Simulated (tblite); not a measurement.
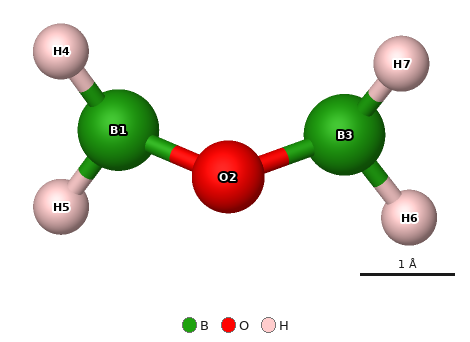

**Figure 1.** The starting structure (ball-and-stick view, seen at a tilt; atoms are numbered from 1 in the order of the input).

## B$_{2}$H$_{4}$O: geometry relaxation

B$_{2}$H$_{4}$O (boranyloxyborane), SMILES BOB, computed with GFN2-xTB geometry optimisation, gas phase (tblite 0.8.0).

## Input
```
{"job": {"kind": "relax", "xc": "GFN2-xTB", "basis": "xTB"}, "charge": 0, "multiplicity": 1}
B      1.128800    -0.213400    -0.345000
O      0.192700     0.114200     0.734400
B     -1.181700     0.164500     0.320300
H      1.576600    -1.270100    -0.391500
H      1.854300     0.662800    -0.648600
H     -1.686900     1.255200     0.439300
H     -1.877200    -0.703500     0.736500
```

The first line tells a small driver script what to run in tblite; the rest is the geometry in Å.

Run on 1 CPU thread, shared host.

Launched with:
```bash
OMP_NUM_THREADS=1 python <driver script> task.json out
```

## The program's output
```
step      E/eV     max force
  0    -233.63950    4.304
  1    -234.20601    2.848
  2    -234.65317    3.388
  3    -234.78867    1.444
  4    -234.84626    0.640
  5    -234.85838    0.318
  6    -234.86656    0.308
  7    -234.87351    0.298
  8    -234.88111    0.304
  9    -234.89457    0.417
 10    -234.91587    0.511
 11    -234.94461    0.517
 12    -234.98032    0.618
 13    -235.00072    0.370
 14    -235.00813    0.279
 15    -235.01640    0.299
 16    -235.02363    0.333
 17    -235.03871    0.457
 18    -235.06730    0.631
 19    -235.10143    0.784
 20    -235.14621    0.726
 21    -235.17650    1.035
 22    -235.23678    0.601
 23    -235.25966    0.510
 24    -235.29910    0.530
 25    -235.32519    0.528
 26    -235.34591    0.500
 27    -235.37732    0.645
 28    -235.42918    0.789
 29    -235.48188    1.358
 30    -235.53479    0.800
 31    -235.61418    0.845
 32    -235.63568    0.525
 33    -235.65370    0.288
 34    -235.66312    0.269
 35    -235.67067    0.252
 36    -235.67723    0.295
 37    -235.68864    0.380
 38    -235.70724    0.382
 39    -235.71857    0.503
 40    -235.72750    0.369
 41    -235.73406    0.300
 42    -235.73852    0.207
 43    -235.74141    0.199
 44    -235.74325    0.174
 45    -235.74469    0.125
 46    -235.74549    0.092
 47    -235.74603    0.103
 48    -235.74652    0.083
 49    -235.74688    0.053
 50    -235.74704    0.030
 51    -235.74710    0.020
 52    -235.74713    0.022
 53    -235.74715    0.014
 54    -235.74716    0.004
```

## Trajectory as extended XYZ (Å, eV, eV/Å), 14 of the 55 frames kept, from step=0 to step=54
```
7
Properties=species:S:1:pos:R:3:forces:R:3 step=0 energy=-233.63950
B     1.1288   -0.2134   -0.3450   -0.4470   1.3050   3.3470
O     0.1927    0.1142    0.7344   -0.7100  -0.6950  -4.1880
B    -1.1817    0.1645    0.3203    1.3410   0.7000   3.3060
H     1.5766   -1.2701   -0.3915   -0.3370  -0.8320  -0.3720
H     1.8543    0.6628   -0.6486   -0.3620   0.1820  -0.4120
H    -1.6869    1.2552    0.4393    0.3310  -0.3570  -0.8380
H    -1.8772   -0.7035    0.7365    0.1850  -0.3020  -0.8430
7
Properties=species:S:1:pos:R:3:forces:R:3 step=4 energy=-234.84626
B     1.2219   -0.1891   -0.1929   -0.0340  -0.0760  -0.0420
O     0.1384    0.0876    0.5063   -0.5350   0.1200  -0.1540
B    -1.1883    0.2055    0.5525    0.6320  -0.0880  -0.0430
H     1.5326   -1.3016   -0.4096    0.0870  -0.2600   0.0330
H     1.8298    0.6882   -0.6731    0.3110   0.2650  -0.0180
H    -1.6655    1.2548    0.3806   -0.2020   0.4160   0.0450
H    -1.8623   -0.7355    0.6816   -0.2590  -0.3780   0.1790
7
Properties=species:S:1:pos:R:3:forces:R:3 step=8 energy=-234.88111
B     1.2302   -0.1920   -0.2037    0.0480   0.0170  -0.0950
O     0.1242    0.0971    0.4631   -0.0800   0.0400  -0.2760
B    -1.1910    0.2032    0.5525   -0.2040   0.0130  -0.0740
H     1.5401   -1.3261   -0.4017    0.0090   0.1570   0.0440
H     1.8648    0.7077   -0.6636    0.0600  -0.1960   0.1670
H    -1.6821    1.2844    0.3933    0.0230  -0.2670   0.1430
H    -1.8796   -0.7644    0.7056    0.1440   0.2360   0.0900
7
Properties=species:S:1:pos:R:3:forces:R:3 step=12 energy=-234.98032
B     1.2463   -0.1896   -0.2716   -0.0710  -0.1140   0.2130
O     0.0408    0.1506    0.1715   -0.2490   0.0800  -0.1560
B    -1.2537    0.1971    0.5043    0.6140  -0.0500   0.0460
H     1.5754   -1.3416   -0.3566   -0.1250   0.3060  -0.1200
H     2.0227    0.6824   -0.5482   -0.2040  -0.2810   0.1450
H    -1.7449    1.2737    0.5069   -0.1900  -0.0820  -0.0790
H    -1.8800   -0.7627    0.8392    0.2250   0.1420  -0.0490
7
Properties=species:S:1:pos:R:3:forces:R:3 step=17 energy=-235.03871
B     1.2318   -0.2012   -0.2600    0.1290  -0.0110  -0.2260
O     0.0044    0.2062    0.0026   -0.1210   0.1910   0.2920
B    -1.2176    0.2126    0.5077   -0.4340   0.0370  -0.1390
H     1.5505   -1.3329   -0.3732   -0.1750  -0.1380  -0.0710
H     2.0492    0.6321   -0.4507    0.0770   0.0310   0.1760
H    -1.8120    1.2519    0.5208    0.1250  -0.2390  -0.1270
H    -1.7997   -0.7589    0.8982    0.3990   0.1300   0.0960
7
Properties=species:S:1:pos:R:3:forces:R:3 step=21 energy=-235.17650
B     1.1449   -0.2213   -0.2766    0.4280   0.1110   0.0590
O     0.0048    0.4000   -0.0585   -0.0860  -0.1870  -0.4540
B    -1.2020    0.2744    0.4430    0.5100  -0.8190   0.3740
H     1.3548   -1.3755   -0.5123   -0.4820   0.3840  -0.1860
H     2.0329    0.5215   -0.1665    0.7320   0.0050   0.0840
H    -1.9436    1.1377    0.3919   -0.6690   0.5930  -0.2980
H    -1.3851   -0.7271    1.0246   -0.4320  -0.0870   0.4200
7
Properties=species:S:1:pos:R:3:forces:R:3 step=25 energy=-235.32519
B     1.1581   -0.1716   -0.2873    0.0120  -0.4280  -0.1180
O    -0.0233    0.3924   -0.1736    0.0880   0.1560   0.1240
B    -1.1747    0.2515    0.4331   -0.2970   0.4320   0.0660
H     1.2342   -1.3170   -0.5723    0.0990   0.0820  -0.3180
H     2.1123    0.4476   -0.0334    0.2000   0.1910   0.0810
H    -2.0207    1.0833    0.3436    0.1680  -0.3110  -0.2530
H    -1.2793   -0.6763    1.1353   -0.2710  -0.1220   0.4170
7
Properties=species:S:1:pos:R:3:forces:R:3 step=29 energy=-235.48188
B     1.2368   -0.1680   -0.3003   -0.8700   0.6910   0.7810
O     0.0780    0.2513    0.1770    0.0340   0.1110  -0.2940
B    -1.1844    0.2544    0.5339    0.4510  -0.7110   0.1230
H     1.1186   -1.2017   -0.8341    0.6340  -0.0760  -0.4750
H     2.2025    0.5081   -0.0753   -0.2940  -0.5580  -0.1690
H    -1.9676    0.9950    0.0370    0.2150  -0.1800   0.1150
H    -1.4772   -0.6293    1.3073   -0.1690   0.7230  -0.0820
7
Properties=species:S:1:pos:R:3:forces:R:3 step=33 energy=-235.65370
B     1.2142   -0.1448   -0.2742    0.0250  -0.1080  -0.1520
O     0.0792    0.2258    0.2378    0.0480  -0.2840  -0.0120
B    -1.1794    0.2059    0.5601   -0.0330   0.0860  -0.0320
H     1.1771   -1.1012   -0.9851    0.2000   0.1900   0.0370
H     2.2299    0.4339   -0.0726   -0.2640  -0.0570   0.0840
H    -1.9295    0.8793   -0.0398   -0.1010   0.1500  -0.0860
H    -1.5849   -0.4890    1.4192    0.1260   0.0230   0.1620
7
Properties=species:S:1:pos:R:3:forces:R:3 step=37 energy=-235.68864
B     1.2072   -0.1555   -0.2917   -0.0370   0.0460   0.0530
O     0.0653    0.1746    0.2227   -0.2150  -0.1650   0.0090
B    -1.1885    0.2097    0.5633    0.0260  -0.0310   0.0750
H     1.2219   -1.0362   -1.0586    0.0640  -0.2930  -0.2340
H     2.2060    0.3859   -0.0144    0.0680   0.2430   0.1360
H    -1.9468    0.8449   -0.0802    0.0180   0.0790   0.0750
H    -1.5583   -0.4136    1.5044    0.0750   0.1210  -0.1140
7
Properties=species:S:1:pos:R:3:forces:R:3 step=42 energy=-235.73852
B     1.1984   -0.1915   -0.3194    0.0150  -0.1230  -0.0210
O    -0.0015    0.0512    0.1095    0.1820   0.0240  -0.0960
B    -1.2035    0.2219    0.5589   -0.0600   0.0150  -0.0820
H     1.3821   -1.0871   -1.0738   -0.0860   0.0720   0.0250
H     2.1237    0.4462    0.0473   -0.1340   0.0710   0.0370
H    -1.9635    0.9434    0.0024    0.1580  -0.0630   0.0480
H    -1.5290   -0.3743    1.5205   -0.0750   0.0040   0.0900
7
Properties=species:S:1:pos:R:3:forces:R:3 step=46 energy=-235.74549
B     1.2045   -0.2060   -0.3211   -0.0750   0.0530  -0.0030
O     0.0052    0.0249    0.1130   -0.0630  -0.0490   0.0110
B    -1.1978    0.2101    0.5596    0.0340   0.0070   0.0130
H     1.3872   -1.0779   -1.0962   -0.0100   0.0010   0.0220
H     2.0958    0.4688    0.0553    0.0130   0.0030   0.0040
H    -1.9356    0.9420   -0.0017    0.0640   0.0000  -0.0300
H    -1.5525   -0.3521    1.5364    0.0360  -0.0140  -0.0160
7
Properties=species:S:1:pos:R:3:forces:R:3 step=50 energy=-235.74704
B     1.1999   -0.2043   -0.3231   -0.0030  -0.0020  -0.0070
O     0.0012   -0.0001    0.1214    0.0170   0.0160  -0.0090
B    -1.1963    0.2084    0.5655   -0.0160  -0.0170  -0.0060
H     1.3902   -1.0726   -1.1000    0.0050   0.0030   0.0090
H     2.0847    0.4807    0.0532   -0.0070  -0.0050  -0.0040
H    -1.9138    0.9468   -0.0107    0.0100   0.0160  -0.0090
H    -1.5592   -0.3491    1.5391   -0.0050  -0.0120   0.0270
7
Properties=species:S:1:pos:R:3:forces:R:3 step=54 energy=-235.74716
B     1.1994   -0.2039   -0.3236    0.0000  -0.0010   0.0020
O     0.0011    0.0015    0.1209   -0.0040   0.0000   0.0010
B    -1.1974    0.2068    0.5651    0.0020   0.0000  -0.0010
H     1.3913   -1.0741   -1.0975    0.0000   0.0000   0.0000
H     2.0839    0.4816    0.0515    0.0000   0.0000  -0.0010
H    -1.9114    0.9496   -0.0105    0.0000   0.0000   0.0000
H    -1.5602   -0.3517    1.5396    0.0020   0.0000  -0.0010
```

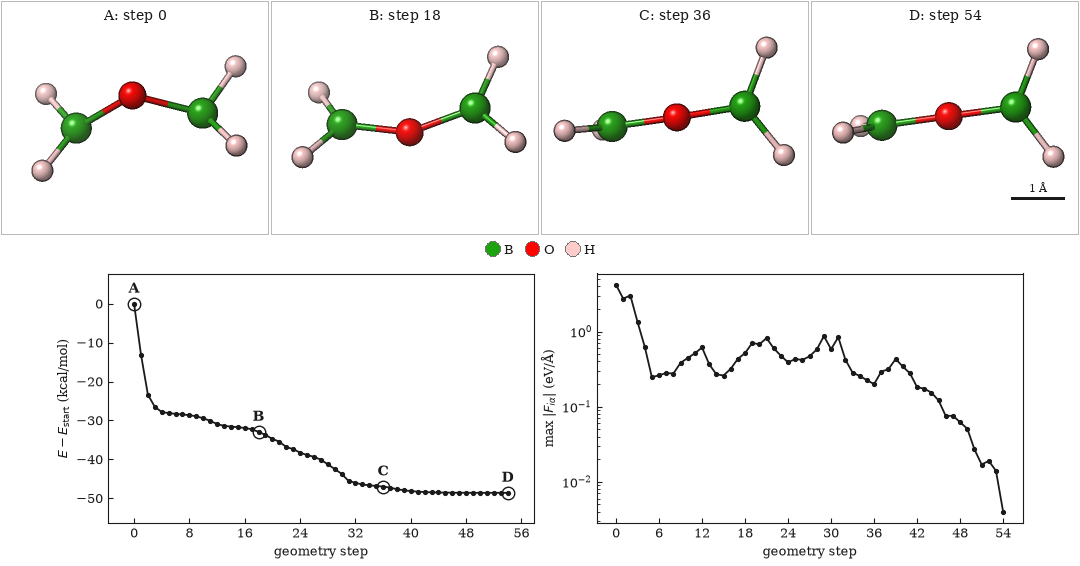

**Figure 2.** Frames of the relaxation (ball-and-stick view, seen at a tilt) above the curves, on which the letters mark them (steps are counted from 0).

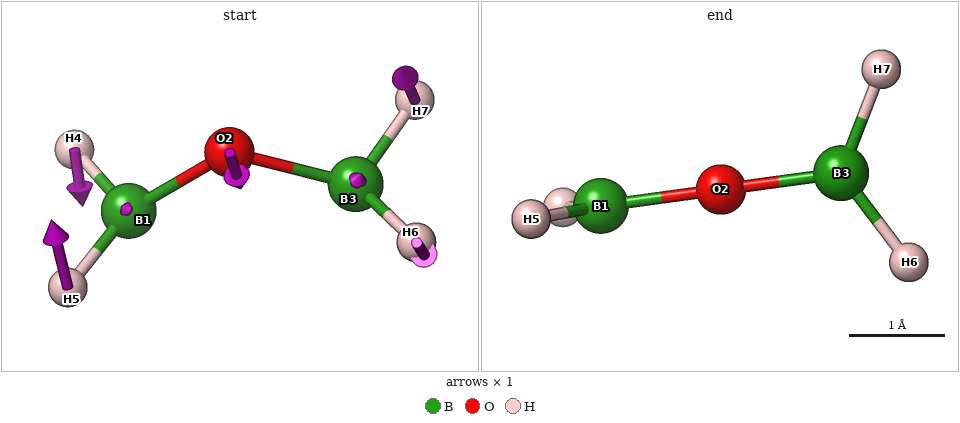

**Figure 3.** Before (left) and after (right) the relaxation, at one scale (ball-and-stick view, seen at a tilt). The pink arrows give the displacements, at true length. The atom that moves furthest after the best rigid fit is H5 (0.85 Å). Largest moves by element: H 0.85 Å, O 0.65 Å, B 0.19 Å. Among the contacts that change: B1–O2 1.466 → 1.294 Å, O2–B3 1.436 → 1.295 Å, B1–H4 1.149 → 1.180 Å, B3–H6 1.208 → 1.180 Å. Among the angles that change: B1–O2–B3 114.0° → 180.0°, H6–B3–H7 112.4° → 121.0°, O2–B3–H6 113.8° → 119.5°. Over 54 geometry steps the energy falls by 48.6 kcal/mol. The largest force component goes from 4.2 to 0.004 eV/Å. (Atoms are counted from 1 in the order of the input.)

## Key numbers

```csv
quantity,value
outcome,converged
total energy,−235.7472 eV
peak memory,0.19 GiB
```

The GFN2-xTB geometry optimisation behind this (7 atoms in its input) took 0.09 s of wall time on one thread of Arm Neoverse V2. The machine was shared, so the time is rough.
